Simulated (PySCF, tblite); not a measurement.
# C4H8O: changes of charge, part 2 of 3

tblite 0.8.0 and PySCF 2.14.0. Atoms count from 0.

## 8. Relaxing the molecule with GFN2-xTB

This step treats C₄H₈O+ (doublet), labelled `CCCC=[O+]` (the label fixes atoms and charge, not where charge and spin sit).

What the job is given:

```
{"job": {"kind": "relax", "xc": "GFN2-xTB", "basis": "xTB"}, "charge": 1, "multiplicity": 2}
C     -1.299300     0.486500     0.898800
C     -0.665600    -0.597800     0.062300
C      0.883800    -0.634200     0.221800
C      1.522600     0.604800    -0.384900
O      2.404300     1.215800     0.169000
H     -2.421600     0.461800     0.794600
H     -1.074700     0.397700     1.963200
H     -0.969600     1.502700     0.592500
H     -0.916600    -0.501600    -0.980900
H     -1.057700    -1.592100     0.395700
H      1.182100    -0.739500     1.259100
H      1.265000    -1.496400    -0.341300
H      1.129600     0.895100    -1.359800
```

The log of the run:

```text
step      E/eV     max force
  0    -439.71783    2.838
  1    -439.76178    4.001
  2    -439.84379    0.453
  3    -439.85224    0.260
  4    -439.85891    0.172
  5    -439.86120    0.155
  6    -439.86367    0.109
  7    -439.86496    0.116
  8    -439.86600    0.106
  9    -439.86679    0.071
 10    -439.86753    0.077
 11    -439.86817    0.090
 12    -439.86878    0.087
 13    -439.86939    0.071
 14    -439.86999    0.066
 15    -439.87054    0.059
 16    -439.87104    0.077
 17    -439.87151    0.068
 18    -439.87190    0.040
 19    -439.87215    0.037
 20    -439.87233    0.032
 21    -439.87253    0.039
 22    -439.87275    0.041
 23    -439.87297    0.045
 24    -439.87316    0.038
 25    -439.87333    0.039
 26    -439.87352    0.041
 27    -439.87373    0.045
 28    -439.87396    0.050
 29    -439.87427    0.055
 30    -439.87470    0.068
 31    -439.87525    0.073
 32    -439.87576    0.054
 33    -439.87611    0.050
 34    -439.87641    0.044
 35    -439.87680    0.063
 36    -439.87729    0.063
 37    -439.87777    0.066
 38    -439.87823    0.068
 39    -439.87880    0.064
 40    -439.87956    0.097
 41    -439.88044    0.096
 42    -439.88044    0.307
 43    -439.88190    0.126
 44    -439.88259    0.096
 45    -439.88463    0.115
 46    -439.88551    0.100
 47    -439.88638    0.099
 48    -439.88678    0.093
 49    -439.88737    0.070
 50    -439.88815    0.086
 51    -439.88892    0.096
 52    -439.88963    0.118
 53    -439.89042    0.100
 54    -439.89130    0.098
 55    -439.89159    0.215
 56    -439.89254    0.176
 57    -439.89388    0.075
 58    -439.89509    0.072
 59    -439.89966    0.425
 60    -439.90218    0.147
 61    -439.90656    0.180
 62    -439.90951    0.830
 63    -439.92003    0.148
 64    -439.92888    0.229
 65    -439.93074    0.946
 66    -439.94214    0.187
 67    -439.94666    0.213
 68    -439.94426    0.555
 69    -439.95363    0.120
 70    -439.95542    0.107
 71    -439.95795    0.157
 72    -439.95887    0.073
 73    -439.96016    0.096
 74    -439.96114    0.128
 75    -439.96188    0.092
 76    -439.96224    0.064
 77    -439.96259    0.066
 78    -439.96299    0.094
 79    -439.96368    0.130
 80    -439.96472    0.158
 81    -439.96613    0.174
 82    -439.96788    0.160
 83    -439.97003    0.119
 84    -439.97196    0.119
 85    -439.97289    0.077
 86    -439.97332    0.136
 87    -439.97417    0.096
 88    -439.97497    0.083
 89    -439.97588    0.099
 90    -439.97620    0.108
 91    -439.97662    0.083
 92    -439.97690    0.077
 93    -439.97719    0.063
 94    -439.97743    0.061
 95    -439.97776    0.059
 96    -439.97817    0.061
 97    -439.97858    0.060
 98    -439.97892    0.065
 99    -439.97928    0.076
100    -439.97970    0.082
101    -439.98019    0.097
102    -439.98066    0.075
103    -439.98097    0.075
104    -439.98120    0.060
105    -439.98144    0.035
106    -439.98169    0.027
107    -439.98184    0.021
108    -439.98188    0.019
109    -439.98193    0.012
110    -439.98196    0.008
```

Relaxation path: (not every step is listed)

```tsv
step	energy from step 0 (eV)	largest force (eV/Å)
0	0.0000	2.8384
1	-0.0439	4.0011
2	-0.1260	0.4529
3	-0.1344	0.2602
4	-0.1411	0.1716
5	-0.1434	0.1551
6	-0.1458	0.1092
7	-0.1471	0.1155
8	-0.1482	0.1058
17	-0.1537	0.0683
26	-0.1557	0.0409
35	-0.1590	0.0632
44	-0.1648	0.0964
53	-0.1726	0.1001
62	-0.1917	0.8296
71	-0.2401	0.1570
80	-0.2469	0.1584
89	-0.2581	0.0992
98	-0.2611	0.0651
105	-0.2636	0.0354
106	-0.2639	0.0268
107	-0.2640	0.0210
108	-0.2640	0.0187
109	-0.2641	0.0119
110	-0.2641	0.0081
```

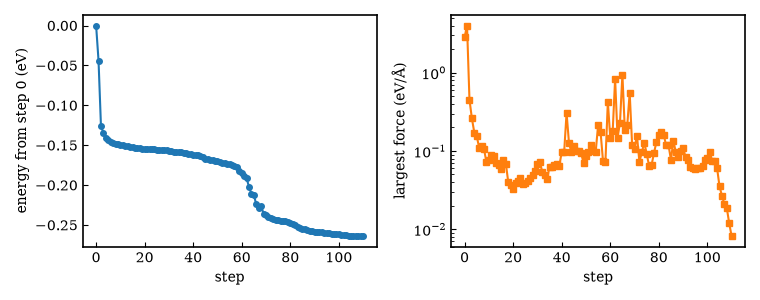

Energy and force, step by step.

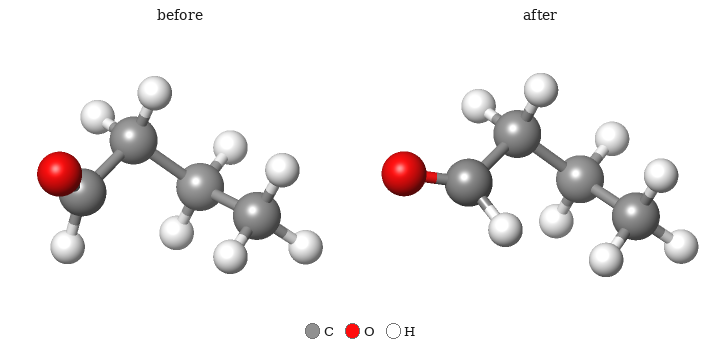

Before and after, at one scale.

Distances of close pairs at the start and the end, largest changes first:

```tsv
bond	before (Å)	after (Å)	change (Å)
C1–C2	1.558	1.507	-0.051
C0–H5	1.127	1.088	-0.039
C3–O4	1.207	1.171	-0.037
C3–H12	1.090	1.126	+0.035
C1–H8	1.077	1.096	+0.019
C1–H9	1.120	1.104	-0.015
C2–H10	1.084	1.099	+0.014
C0–H7	1.111	1.105	-0.007
```

The next job starts from the end point, and lists it.

## 9. Vibrational analysis with GFN2-xTB

What the job is given:

```
{"job": {"kind": "ir", "xc": "GFN2-xTB", "basis": "xTB"}, "charge": 1, "multiplicity": 2}
C     -1.333376     0.479662     0.752584
C     -0.620958    -0.643277     0.051890
C      0.872929    -0.651370     0.248484
C      1.540075     0.627062    -0.242670
O      2.628217     0.752617    -0.655975
H     -2.410553     0.422201     0.609310
H     -1.106042     0.524571     1.817223
H     -1.019375     1.449529     0.327514
H     -0.880103    -0.678161    -1.012304
H     -1.003911    -1.599576     0.449710
H      1.135198    -0.666634     1.315534
H      1.363141    -1.495660    -0.244425
H      0.817060     1.481846    -0.126887
```

The log of the run:

```text
mode    cm-1     km/mol
  1      93.3     11.12
  2     155.2      3.27
  3     216.3      2.94
  4     295.3      8.30
  5     421.4      7.29
  6     478.4     10.23
  7     713.6     43.53
  8     765.5      7.38
  9     857.9      7.89
 10     898.9      5.73
 11     941.8     11.33
 12     962.7      4.03
 13    1033.3      6.42
 14    1049.2     15.74
 15    1125.0     46.56
 16    1140.8      8.79
 17    1182.8      8.29
 18    1236.1     37.61
 19    1279.8     14.34
 20    1317.6     34.79
 21    1357.9    131.73
 22    1363.9    114.09
 23    1375.8     55.65
 24    1429.0      9.62
 25    1877.8    379.80
 26    2516.7     64.90
 27    2822.1     52.70
 28    2834.4     81.75
 29    2908.3     17.03
 30    2948.4     20.47
 31    2979.9     14.76
 32    3023.5     24.80
 33    3047.4     23.92
ZPE 279.029  H(298)-E 298.057  G(298)-E 200.401 kJ/mol  S 327.54 J/(mol K)
```

The strongest bands and the atoms that carry them (share of the mass-weighted mode):

```tsv
cm⁻¹	km/mol	atoms
1125	46.6	C1 26 %, H8 26 %, C0 18 %, C2 13 %
1358	131.7	H5 28 %, H7 22 %, H6 17 %, C0 11 %
1364	114.1	H8 25 %, H9 19 %, H7 14 %, H11 11 %
1376	55.6	H11 27 %, H10 25 %, H6 10 %
1878	379.8	C3 56 %, O4 43 %
2517	64.9	H12 93 %
2822	52.7	H7 87 %
2834	81.8	H9 85 %
```

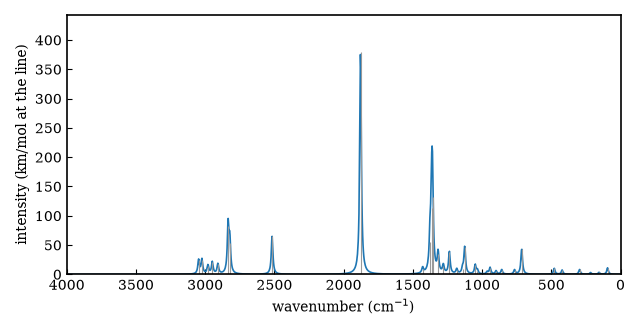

The infrared spectrum from these modes, unscaled. Lines are broadened to a width of 14 cm⁻¹ (Lorentzian).

## 10. Optimising the geometry at PBE0-D3(BJ)/ma-def2-SVP

This step treats C₄H₈O+ (doublet), labelled `CCCC=[O+]` (the label fixes atoms and charge, not where charge and spin sit).

The job, as its differences from that of step 9:

```diff
@@ -1,2 +1,2 @@
-{"job": {"kind": "ir", "xc": "GFN2-xTB", "basis": "xTB"}, "charge": 1, "multiplicity": 2}
+{"job": {"xc": "PBE0", "basis": "ma-def2-SVP", "d3": "d3bj", "grid": 1, "kind": "geom"}, "charge": 1, "multiplicity": 2}
 C     -1.333376     0.479662     0.752584
```

The log of the run:

```text
step   0  E = -231.66897505  max force = 0.017611
step   1  E = -231.67172624  max force = 0.003782
step   2  E = -231.67194380  max force = 0.001409
step   3  E = -231.67201329  max force = 0.000528
step   4  E = -231.67202823  max force = 0.000239
optimisation converged
```

Wall time 65 s (1 thread of Arm Neoverse N1, shared host); peak memory 0.75 GiB.

Step by step:

```tsv
step	energy from step 0 (eV)	largest force component (eV/Å)
0	0.0000	0.9056
1	-0.0749	0.1945
2	-0.0808	0.0725
3	-0.0827	0.0272
4	-0.0831	0.0123
```

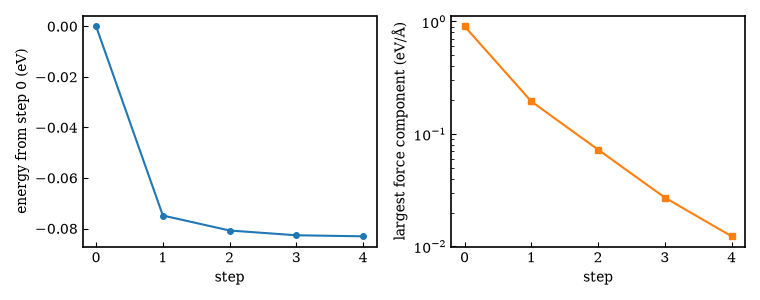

Energy and force, step by step.

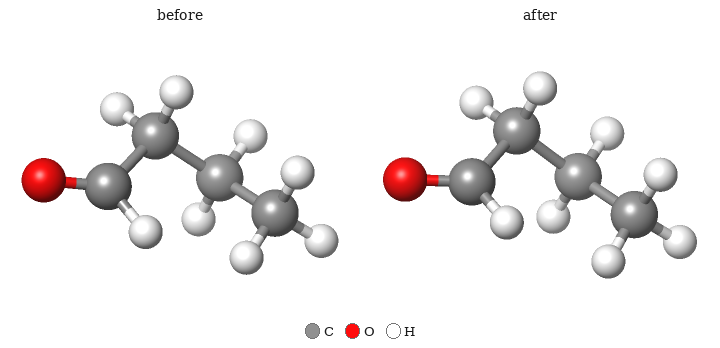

Before and after, at one scale.

Distances of close pairs at the start and the end, largest changes first:

```tsv
bond	before (Å)	after (Å)	change (Å)
C2–C3	1.523	1.539	+0.016
C0–H5	1.088	1.101	+0.013
C3–O4	1.171	1.183	+0.012
C2–H10	1.099	1.111	+0.012
C1–C2	1.507	1.518	+0.011
C0–H6	1.090	1.100	+0.011
C1–H9	1.104	1.113	+0.009
C1–H8	1.096	1.102	+0.007
```

The next job starts from the end point, and lists it.

```tsv
at the end point	value
point group (found at 0.08 Å tolerance)	C1
rotational constants (GHz, main isotopes)	12.218, 2.745, 2.441
⟨S²⟩	0.757
```

## 11. Harmonic vibrations (C4H8O+ (doublet), CCCC=[O+]): PBE0-D3(BJ)/ma-def2-SVP

What the job is given:

```
{"job": {"xc": "PBE0", "basis": "ma-def2-SVP", "d3": "d3bj", "grid": 2, "kind": "hessian"}, "charge": 1, "multiplicity": 2}
C     -1.364285     0.480931     0.672448
C     -0.606324    -0.643852     0.013578
C      0.884206    -0.678382     0.297285
C      1.533592     0.645280    -0.144783
O      2.574000     0.710673    -0.703608
H     -2.446298     0.379999     0.495975
H     -1.199601     0.524385     1.759545
H     -1.106490     1.471456     0.240976
H     -0.799465    -0.697128    -1.070522
H     -0.955207    -1.625810     0.405634
H      1.110321    -0.665473     1.384477
H      1.430394    -1.507402    -0.174398
H      0.953479     1.579805     0.103128
```

The log of the run:

```text
coarse grid: 10392 points
cycle   1  E = -231.5323245463  dE =  7.884e-01  |g| = 4.392e-01  |ddm| = 2.526e+00
cycle   2  E = -231.2034989968  dE =  3.288e-01  |g| = 1.022e+00  |ddm| = 1.243e+00
cycle   3  E = -231.6173967506  dE = -4.139e-01  |g| = 1.430e-01  |ddm| = 8.313e-01
cycle   4  E = -231.6278384641  dE = -1.044e-02  |g| = 8.143e-02  |ddm| = 2.569e-01
cycle   5  E = -231.6310908966  dE = -3.252e-03  |g| = 2.057e-02  |ddm| = 8.363e-02
cycle   6  E = -231.6313239451  dE = -2.330e-04  |g| = 1.120e-02  |ddm| = 2.735e-02
cycle   7  E = -231.6314235180  dE = -9.957e-05  |g| = 3.571e-03  |ddm| = 2.165e-02
cycle   8  E = -231.6314385734  dE = -1.506e-05  |g| = 8.643e-04  |ddm| = 9.960e-03
cycle   9  E = -231.6314399515  dE = -1.378e-06  |g| = 3.733e-04  |ddm| = 3.017e-03
final grid: 99016 points
cycle  10  E = -231.6720482572  dE = -9.450e-06  |g| = 7.446e-03  |ddm| = 2.403e-02
cycle  11  E = -231.6719439968  dE =  1.043e-04  |g| = 1.734e-02  |ddm| = 1.973e-02
cycle  12  E = -231.6720729377  dE = -1.289e-04  |g| = 1.602e-03  |ddm| = 1.436e-02
cycle  13  E = -231.6720742037  dE = -1.266e-06  |g| = 2.280e-04  |ddm| = 1.534e-03
cycle  14  E = -231.6720742550  dE = -5.130e-08  |g| = 1.991e-04  |ddm| = 4.963e-04
cycle  15  E = -231.6720742896  dE = -3.459e-08  |g| = 8.992e-05  |ddm| = 3.539e-04
cycle  16  E = -231.6720743001  dE = -1.055e-08  |g| = 2.016e-05  |ddm| = 2.676e-04
cycle  17  E = -231.6720743008  dE = -6.460e-10  |g| = 1.113e-05  |ddm| = 6.919e-05
cycle  18  E = -231.6720743009  dE = -9.169e-11  |g| = 5.654e-06  |ddm| = 1.628e-05
converged SCF energy = -231.6720743009

mode    cm-1
  1      95.8
  2     125.2
  3     206.2
  4     280.7
  5     385.9
  6     456.9
  7     706.3
  8     759.9
  9     836.7
 10     875.6
 11     914.0
 12     980.3
 13    1033.0
 14    1088.0
 15    1119.2
 16    1159.2
 17    1191.1
 18    1264.5
 19    1320.9
 20    1374.5
 21    1398.2
 22    1400.8
 23    1427.6
 24    1453.7
 25    1809.6
 26    2847.6
 27    2963.1
 28    2989.6
 29    3025.0
 30    3106.5
 31    3110.6
 32    3167.5
 33    3173.7
ZPE 287.387  H(298)-E 306.771  G(298)-E 208.248 kJ/mol  S 330.45 J/(mol K)
```

Wall time 14 min (1 thread of Arm Neoverse N1, shared host); peak memory 2.1 GiB.

Zero-point energy 287.39 kJ/mol (xTB gave 279.03).

## 12. Single point (C₄H₈O): wB97X-D3(BJ)/ma-def2-TZVP

Geometry: PBE0-D3(BJ)/ma-def2-SVP, that of another charge or spin state.

The job, as its differences from that of step 11:

```diff
@@ -1,2 +1,2 @@
-{"job": {"xc": "PBE0", "basis": "ma-def2-SVP", "d3": "d3bj", "grid": 2, "kind": "hessian"}, "charge": 1, "multiplicity": 2}
+{"job": {"kind": "sp", "xc": "wB97X", "basis": "ma-def2-TZVP", "d3": "d3bj", "grid": 2}, "charge": 0, "multiplicity": 1}
 C     -1.364285     0.480931     0.672448
```

The log of the run:

```text
coarse grid: 10392 points
cycle   1  E = -232.5218193280  dE =  6.833e-01  |g| = 7.856e-01  |ddm| = 2.401e+00
cycle   2  E = -232.4224592990  dE =  9.936e-02  |g| = 1.150e+00  |ddm| = 1.214e+00
cycle   3  E = -232.6489237749  dE = -2.265e-01  |g| = 4.440e-02  |ddm| = 6.731e-01
cycle   4  E = -232.6494564997  dE = -5.327e-04  |g| = 2.502e-02  |ddm| = 6.603e-02
cycle   5  E = -232.6496208656  dE = -1.644e-04  |g| = 6.311e-03  |ddm| = 2.722e-02
cycle   6  E = -232.6496366299  dE = -1.576e-05  |g| = 1.704e-03  |ddm| = 1.167e-02
cycle   7  E = -232.6496382842  dE = -1.654e-06  |g| = 5.808e-04  |ddm| = 5.586e-03
final grid: 99016 points
cycle   8  E = -232.6398603460  dE = -4.256e-05  |g| = 4.920e-03  |ddm| = 4.520e-02
cycle   9  E = -232.6398585121  dE =  1.834e-06  |g| = 6.049e-03  |ddm| = 5.950e-03
cycle  10  E = -232.6398645780  dE = -6.066e-06  |g| = 4.365e-04  |ddm| = 3.099e-03
cycle  11  E = -232.6398646115  dE = -3.344e-08  |g| = 1.909e-04  |ddm| = 4.843e-04
cycle  12  E = -232.6398646204  dE = -8.892e-09  |g| = 2.226e-05  |ddm| = 1.748e-04
converged SCF energy = -232.6398646204
```

Run time: 18 s. Hardware: 1 thread of Arm Neoverse N1, shared host; peak memory 0.91 GiB.

## 13. Single point (C₄H₈O+ (doublet), CCCC=[O+]): wB97X-D3(BJ)/ma-def2-TZVP

Geometry: PBE0-D3(BJ)/ma-def2-SVP.

The job, as its differences from that of step 12:

```diff
@@ -1,2 +1,2 @@
-{"job": {"kind": "sp", "xc": "wB97X", "basis": "ma-def2-TZVP", "d3": "d3bj", "grid": 2}, "charge": 0, "multiplicity": 1}
+{"job": {"kind": "sp", "xc": "wB97X", "basis": "ma-def2-TZVP", "d3": "d3bj", "grid": 2}, "charge": 1, "multiplicity": 2}
 C     -1.364285     0.480931     0.672448
```

The log of the run:

```text
final grid: 99016 points
cycle   1  E = -232.2247139604  dE = -3.551e-03  |g| = 4.175e-01  |ddm| = 5.190e-01
cycle   2  E = -232.1692207799  dE =  5.549e-02  |g| = 5.725e-01  |ddm| = 4.556e-01
cycle   3  E = -232.2835034725  dE = -1.143e-01  |g| = 5.627e-02  |ddm| = 2.762e-01
cycle   4  E = -232.2851793924  dE = -1.676e-03  |g| = 1.411e-02  |ddm| = 4.659e-02
cycle   5  E = -232.2856098074  dE = -4.304e-04  |g| = 8.676e-03  |ddm| = 2.798e-02
cycle   6  E = -232.2858095928  dE = -1.998e-04  |g| = 5.007e-03  |ddm| = 2.032e-02
cycle   7  E = -232.2859008724  dE = -9.128e-05  |g| = 1.705e-03  |ddm| = 1.845e-02
cycle   8  E = -232.2859133475  dE = -1.248e-05  |g| = 6.122e-04  |ddm| = 7.877e-03
cycle   9  E = -232.2859142013  dE = -8.538e-07  |g| = 2.203e-04  |ddm| = 1.508e-03
cycle  10  E = -232.2859143361  dE = -1.348e-07  |g| = 9.956e-05  |ddm| = 6.107e-04
cycle  11  E = -232.2859143587  dE = -2.263e-08  |g| = 3.873e-05  |ddm| = 2.589e-04
cycle  12  E = -232.2859143621  dE = -3.358e-09  |g| = 2.231e-05  |ddm| = 9.238e-05
converged SCF energy = -232.2859143621
```

Wall time 40 s (1 thread of Arm Neoverse N1, shared host); peak memory 0.91 GiB.

(Part 2 of 3 ends here.)
